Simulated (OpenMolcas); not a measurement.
**A workflow on [SiH3]+ (SMILES [SiH3+])**

Aim: a single-point energy (HF/3-21G), then the energy (FCI/3-21G), then the vertical excitations of [SiH3]+. 

Program for the calculation: OpenMolcas 26.06.

### Step 1. Starting point

[SiH3]+: 4 atoms, total charge +1, spin state singlet. As SMILES, `[SiH3+]`. The shape is that of a PBE0-D4/def2-TZVP optimisation.

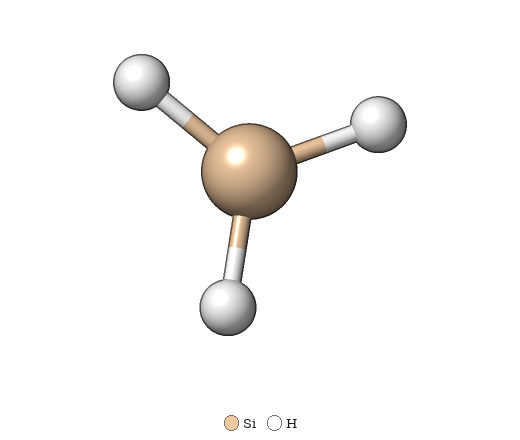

Viewed from a chosen angle; silicon light orange, hydrogen white.

### Step 2. The energy at HF/3-21G (run 1)

The input, step1.inp:

```
* H3Si Hartree-Fock
&GATEWAY
BASLIB=$CurrDir
COORD
4
bohr
Si     0.00000000     0.00000000     0.00000000
H      1.29805288     1.27632102     2.10326518
H     -0.22374357    -2.77260617    -0.01870829
H     -1.07430930     1.49609617    -2.08455689
BASIS=3-21G
GROUP=NoSym
&SEWARD
&SCF
CHARGE=1
PRORBITALS=1 1
```

The basis set 3-21G is read from a file made from the Basis Set Exchange's data (not shown).

On the command line:

```bash
$ export MOLCAS_MEM=1860
$ pymolcas step1.inp > step1.log
```

Output:

```text
--- Start Module: gateway ---
[...]
--- Stop Module: gateway /rc=_RC_ALL_IS_WELL_ ---
--- Start Module: seward ---
[...]
      Basis functions           19
--- Stop Module: seward /rc=_RC_ALL_IS_WELL_ ---
--- Start Module: scf ---
[...]
       Convergence after   9 Iterations
[...]
::    Total SCF energy                               -288.7982690923
[...]
      Total spin, S                                     0.0000000000
[...]
      Total electronic charge=   16.000000
      Total            charge=    1.000000
[...]
      Dipole Moment (debye):
      Origin of the operator (angstrom)=    0.0000   -0.0000    0.0000
                   X= -5.2254E-06               Y=  1.2009E-04               Z= -1.2128E-05           Total=  1.2081E-04
      Center of Charge (angstrom)
[...]
--- Stop Module: scf /rc=_RC_ALL_IS_WELL_ ---
[...]
```

It took 1.6 s on 1 thread of Arm Neoverse V1, shared host; peak memory 0.37 GiB.

### Step 3. The energy at FCI/3-21G (run 2)

The input, step2.input:

```
&GATEWAY
 BASLIB = $CurrDir
 COORD
 4
 bohr
 Si     0.00000000     0.00000000     0.00000000
 H      1.29805288     1.27632102     2.10326518
 H     -0.22374357    -2.77260617    -0.01870829
 H     -1.07430930     1.49609617    -2.08455689
 BASIS = 3-21G
 GROUP = NoSym

&SEWARD

&RASSCF
 FILEORB = $CurrDir/step1.ScfOrb
 SPIN = 1
 NACTEL = 6 0 0
 INACTIVE = 5
 RAS2 = 14
 CIROOT = 3 3 1
 ORBLISTING = Nothing
 CIONLY
```

The basis set 3-21G is read from a file made from the Basis Set Exchange's data (not shown).

On the command line:

```bash
$ export MOLCAS_MEM=1860
$ pymolcas step2.input > step2.log
```

Output:

```text
--- Start Module: gateway ---
[...]
--- Stop Module: gateway /rc=_RC_ALL_IS_WELL_ ---
--- Start Module: seward ---
[...]
      Basis functions           19
--- Stop Module: seward /rc=_RC_ALL_IS_WELL_ ---
--- Start Module: rasscf ---
[...]
      Number of active orbitals                 14
[...]
      Spin quantum number                      0.0
[...]
      Active orbitals                           14
[...]
      Number of CSFs                         41405
[...]
      Number of root(s) required                 3
[...]
      printout of CI-coefficients larger than  0.05 for root  1
      energy=    -288.866360
      conf/sym  11111111111111     Coeff  Weight
             1  22200000000000   0.97510 0.95083
            10  02220000000000  -0.05238 0.00274
            31  22002000000000  -0.05474 0.00300
            34  20202000000000  -0.05477 0.00300
[...]
      Natural orbitals and occupation numbers for root  1
      sym 1:   1.973282   1.963666   1.963665   0.008428   0.036187   0.021539   0.021538   0.002762   0.003381   0.003381
               0.000038   0.000360   0.000887   0.000887
      Natural orbitals and occupation numbers for root  2
      sym 1:   1.947368   1.938988   1.006418   0.996727   0.056685   0.010655   0.029155   0.003053   0.003569   0.001998
               0.003948   0.000242   0.000503   0.000690
      Natural orbitals and occupation numbers for root  3
      sym 1:   1.965139   1.001671   1.923282   0.996727   0.064109   0.024554   0.010462   0.003157   0.001983   0.003466
               0.003948   0.000365   0.000617   0.000520
[...]
::    RASSCF root number  1 Total energy:   -288.86635965
::    RASSCF root number  2 Total energy:   -288.66403031
::    RASSCF root number  3 Total energy:   -288.66402147
[...]
      Total electronic charge=   16.000000
      Total            charge=    1.000000
[...]
      Dipole Moment (debye):
      Origin of the operator (angstrom)=    0.0000   -0.0000    0.0000
                   X=  9.4704E-02               Y=  1.1699E+00               Z=  8.3933E-03           Total=  1.1738E+00
      Center of Charge (angstrom)
[...]
--- Stop Module: rasscf /rc=_RC_ALL_IS_WELL_ ---
[...]
```

It took 3.9 s on 1 thread of Arm Neoverse V1, shared host; peak memory 0.37 GiB.

The roots found:

```csv
excited state,energy (eV)
1,5.506
2,5.506
```

### Step 4. The vertical excitations at FCI/3-21G (run 3)

The input, step3.input:

```
* H3Si full CI
>>> EXPORT MOLCAS_PRINT=2

&gateway
 baslib
 $CurrDir
 coord
 4
 bohr
 Si     0.00000000     0.00000000     0.00000000
 H      1.29805288     1.27632102     2.10326518
 H     -0.22374357    -2.77260617    -0.01870829
 H     -1.07430930     1.49609617    -2.08455689
 basis
 3-21G
 group
 NoSym

&seward

&rasscf
 fileorb
 $CurrDir/step1.ScfOrb
 spin
 1
 nactel
 6 0 0
 inactive
 5
 ras2
 14
 ciroot
 4 4 1
 orblisting
 Nothing
 cionly

&rassi
 nrofjobiphs
 1 all
```

The basis set 3-21G is read from a file made from the Basis Set Exchange's data (not shown).

On the command line:

```bash
$ export MOLCAS_MEM=1860
$ pymolcas step3.input > step3.log
```

Output:

```text
--- Start Module: gateway ---
[...]
--- Stop Module: gateway /rc=_RC_ALL_IS_WELL_ ---
[...]
      Basis functions           19
[...]
--- Start Module: rasscf ---
[...]
      Number of active orbitals                 14
[...]
      Spin quantum number                      0.0
[...]
      Active orbitals                           14
[...]
      Number of CSFs                         41405
[...]
      Number of root(s) required                 4
[...]
      printout of CI-coefficients larger than  0.05 for root  1
      energy=    -288.866360
      conf/sym  11111111111111     Coeff  Weight
             1  22200000000000  -0.97510 0.95083
            10  02220000000000   0.05238 0.00274
            31  22002000000000   0.05474 0.00300
            34  20202000000000   0.05477 0.00300
[...]
      Natural orbitals and occupation numbers for root  1
      sym 1:   1.973282   1.963666   1.963665   0.008428   0.036187   0.021539   0.021538   0.002762   0.003381   0.003381
               0.000038   0.000360   0.000887   0.000887
      Natural orbitals and occupation numbers for root  2
      sym 1:   1.947368   1.938988   1.006418   0.996727   0.056685   0.010655   0.029155   0.003053   0.003569   0.001998
               0.003948   0.000242   0.000503   0.000690
      Natural orbitals and occupation numbers for root  3
      sym 1:   1.965139   1.001671   1.923282   0.996727   0.064109   0.024554   0.010462   0.003157   0.001983   0.003466
               0.003948   0.000365   0.000617   0.000520
      Natural orbitals and occupation numbers for root  4
      sym 1:   1.917759   1.641139   1.120745   0.396848   0.746199   0.031542   0.121690   0.003241   0.006003   0.002480
               0.002737   0.006733   0.000829   0.002055
[...]
::    RASSCF root number  1 Total energy:   -288.86635965
::    RASSCF root number  2 Total energy:   -288.66403031
[...]
      Total electronic charge=   16.000000
      Total            charge=    1.000000
[...]
::    RASSI State    1     Total energy:    -288.86635965276025
::    RASSI State    2     Total energy:    -288.66403030997623
::    RASSI State    3     Total energy:    -288.66402147434445
::    RASSI State    4     Total energy:    -288.43660721439988
[...]
  SPIN-FREE ENERGIES:
  (Shifted by EMIN (a.u.) =       -288.8663596528)
 SF State       Relative EMIN(au)   Rel lowest level(eV)    D:o, cm**(-1)
     1             0.0000000000        0.0000000000              0.0000
     2             0.2023293428        5.5056618954          44406.1579
     3             0.2023381784        5.5059023252          44408.0971
     4             0.4297524384       11.6941595904          94319.7580
[...]
```

Run time: 26 s. Hardware: 1 thread of Arm Neoverse V1, shared host; peak memory 0.37 GiB.

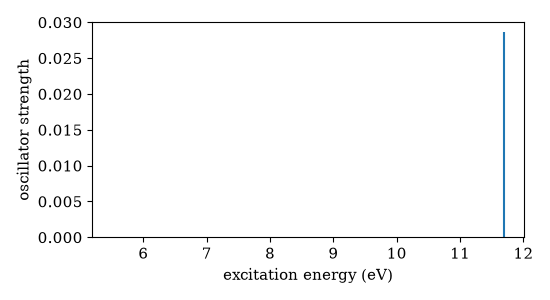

Vertical excitations as sticks.

The roots found:

```csv
excited state,energy (eV),strength
1,5.506,0.0000
2,5.506,0.0000
3,11.694,0.0286
```

### Step 5. What came out

| quantity | value |
| --- | --- |
| run 1, HF/3-21G: total energy | -288.79827 Eh |
| run 1, HF/3-21G: HOMO energy | -21.03 eV |
| run 1, HF/3-21G: LUMO energy | -6.93 eV |
| run 1, HF/3-21G: HOMO–LUMO gap | 14.11 eV |
| run 2, FCI/3-21G: total energy | -288.86636 Eh |
| run 2, FCI/3-21G: lowest excitation energy within this active space | 5.51 eV |

The brightest of the 3 transitions from the ground state lies at 11.69 eV (106 nm, f = 0.029); the lowest, at 5.51 eV, has f = 0.000.
